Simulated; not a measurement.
**C3H2LiN: density, localisation and related maps**

The calculation's input:

```
crystal:
  periodic: [false, false, false]
  atoms:
    - {symbol: C, position_ang: [-1.254220, -2.357270, -2.168173]}
    - {symbol: C, position_ang: [-0.870578, -2.545004, -0.865547]}
    - {symbol: C, position_ang: [-2.027238, -2.436521, -0.010385]}
    - {symbol: Li, position_ang: [-3.237702, -2.066726, -1.793025]}
    - {symbol: "N", position_ang: [-3.140353, -2.289453, 0.367102]}
    - {symbol: H, position_ang: [-0.410101, -2.427376, -2.887508]}
    - {symbol: H, position_ang: [0.122014, -2.751110, -0.418241]}
basis:
  gaussian: {orbitals: def2-TZVPD}
hamiltonian: {xc: pbe0}
output: {forces: true, orbitals: {seedname: orbitals}}
```

Command:

```sh
dft run input.yaml --threads 1 --pin off --max-ram 2610MiB --events-out events.jsonl --progress --plain --runs-dir runs
```

Geometry: PBE-D3(BJ)/def2-SVP.

Level of theory: isolated molecule in a Gaussian basis; Kohn-Sham density functional theory, functional PBE0.

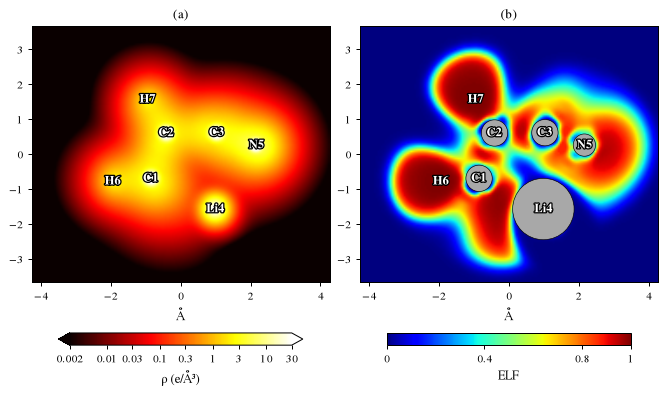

Figure 1. (a) electron density; (b) electron localisation function on the molecular plane. Grey discs cover the atomic cores in the ELF map.

**What do the fields say about this system?**

The plane passes through C, Li, N and H nuclei.
C–N (1.18 Å): the density is about 3.4 e/Å³ at the midpoint; the ELF peaks at about 0.85 between the atoms: a short, multiple covalent bond.
C–C (1.37 Å): ρ is about 2.2 e/Å³ halfway; the ELF peaks at about 0.90 between the atoms (localised, covalent bonding).
C–Li (2.04 Å): ρ is about 0.44 e/Å³ halfway; the ELF peaks at about 0.95 in the valence shell of C, 0.7 Å from its nucleus, and is about 0.90 at the midpoint.
Li–N (2.17 Å): ρ at the midpoint is about 0.27 e/Å³; the ELF peaks at about 0.80 in the valence shell of N, 0.7 Å from its nucleus, and falls to about 0 next to Li: a closed-shell, largely ionic contact.
C–H (1.11 Å): ρ is about 1.9 e/Å³ halfway; the ELF climbs to about 1 towards the hydrogen, as it does in any bond to H: an ordinary covalent bond to hydrogen.

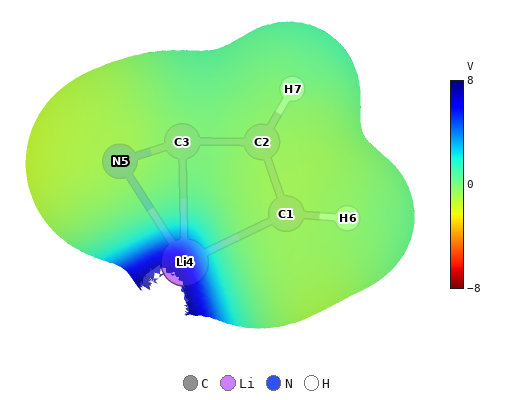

Figure 2. The molecular electrostatic potential painted on the density surface at 0.002 e/bohr³, seen across its widest extent; red is negative and blue positive.

**Where is the surface potential most negative and most positive?**

The most negative region (about −1.4 V) lies over N5, the most positive (about +7.5 V) over Li4. N5 is a likely acceptor of a hydrogen bond.

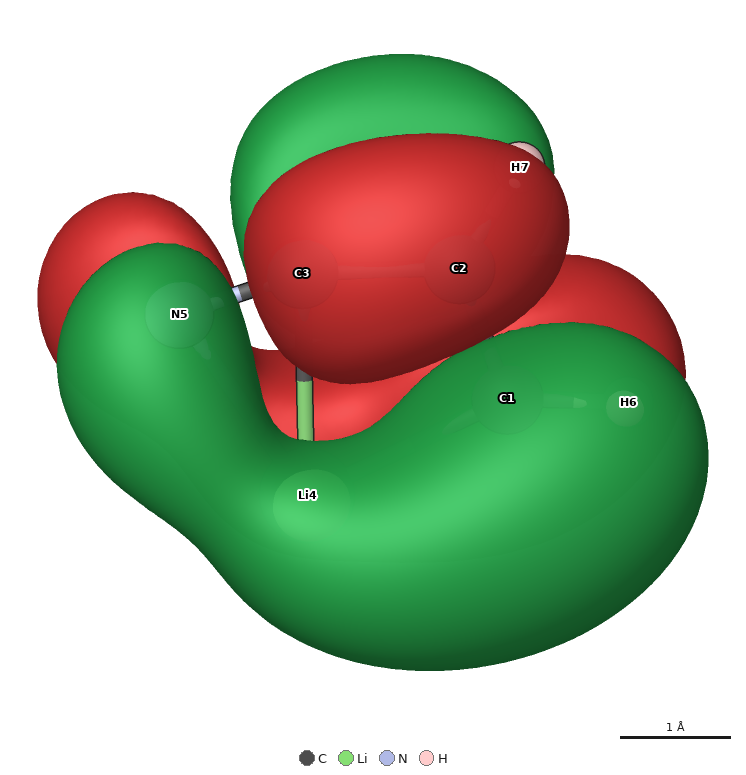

Figure 3. The LUMO at ±0.05 Å⁻³ᐟ² (green and red are the two phases), seen at a tilt.

**Describe this orbital and give its energy.**

By Hirshfeld shares it lies mainly on C1 (about 35 %), C2 (about 15 %), C3 (about 15 %), Li4 (about 15 %) and N5 (about 10 %); it changes sign across the molecular plane (π type); π-bonding across C1–Li4, C2–C3 and Li4–N5; π-antibonding (a node) across C1–C2, C3–Li4 and C3–N5. Its energy is −0.93 eV.

Time and hardware: the run behind this (7 atoms in its input) took 11 s (wall time) on one thread of Arm Neoverse N1. The host was shared, so the time is rough. The program was a development build.
